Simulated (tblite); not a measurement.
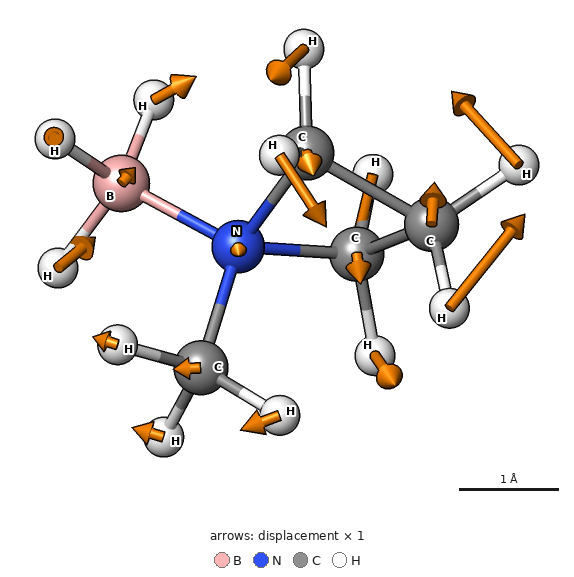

A relaxation of C4H12BN. The starting structure is drawn; orange arrows show the displacements, at their true length. The two geometries are superimposed by the best rigid fit.

Style: ball-and-stick. Shown at a tilt.

Method: tblite, GFN2-xTB geometry optimisation, gas phase. 

Which element moves most?

Hydrogen: up to 1.34 Å, against 0.54 Å for carbon.

What did the optimiser do to the structure, and how much energy did it gain?

The largest move after the best rigid fit is that of an H atom, 1.34 Å. By element the largest moves are H 1.34 Å, C 0.54 Å, B 0.25 Å, N 0.16 Å. Among the contacts that change: B–N 1.500 → 1.637 Å, C–H 1.123 → 1.087 Å, C–N 1.447 → 1.478 Å, C–C 1.500 → 1.530 Å. Bond angles that change, for instance: C–C–H 108.8° → 116.9°, H–B–H 107.0° → 113.0°, H–C–H 116.0° → 110.0°. Among other motions, torsion angles change about C–N by about 45°, C–N by about 45°, C–C by about 40°. The energy falls by 0.805 eV in 101 geometry steps.

Timing: the GFN2-xTB geometry optimisation behind this (18 atoms in its input) took 0.84 s of wall time on one thread of Arm Neoverse N1, with a peak memory of 0.18 GiB. The host was shared with other jobs, which can slow a run.
